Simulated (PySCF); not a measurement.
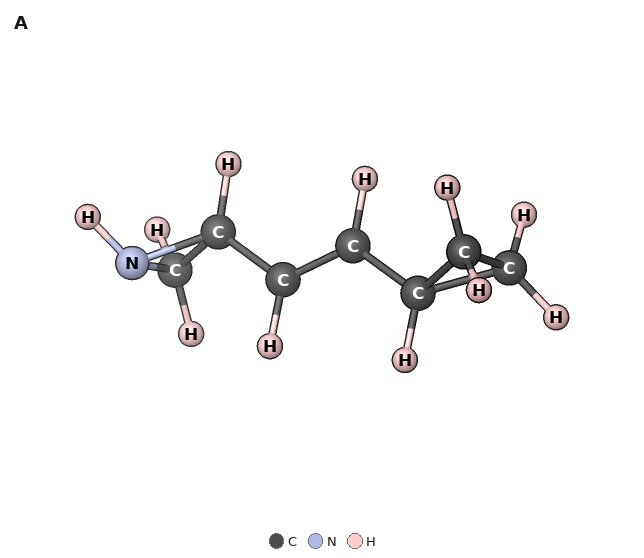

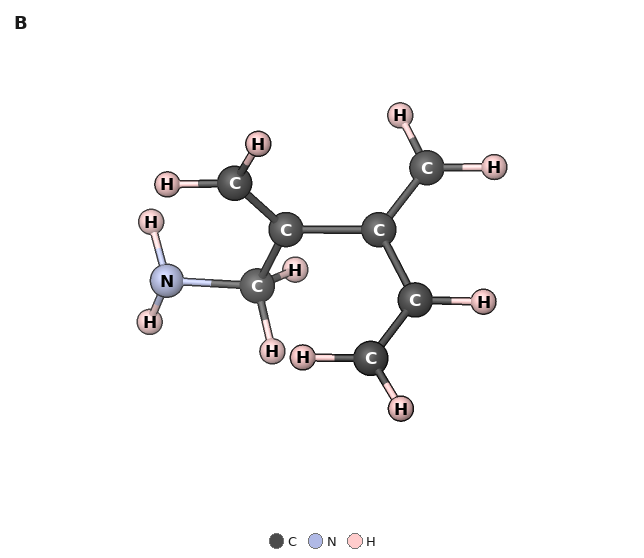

2 stationary structures of one formula. Geometries: GFN2-xTB. Electronic energies: PBE0/pcSseg-1 (PySCF 2.14.0), without zero-point energy. No frequency run is at hand to confirm each as a minimum. Each is one conformer, not always the lowest.

Are they conformers, stereoisomers or constitutional isomers?

Answer. They are constitutional isomers of C7H11N: A `C(=C\[C@H]1CN1)/C1CC1`, B `C=CC(=C)C(=C)CN`.

Which is lowest in energy, and by how much?

Answer. B is lowest; A lies 0.394 eV above it.

Timing: of two timed runs behind this (PBE0/pcSseg-1 NMR shielding; inputs of 19 atoms), the shorter took 27 s of wall time and the longer 34 s, on one thread of Arm Neoverse V1. The hosts were shared with other jobs.
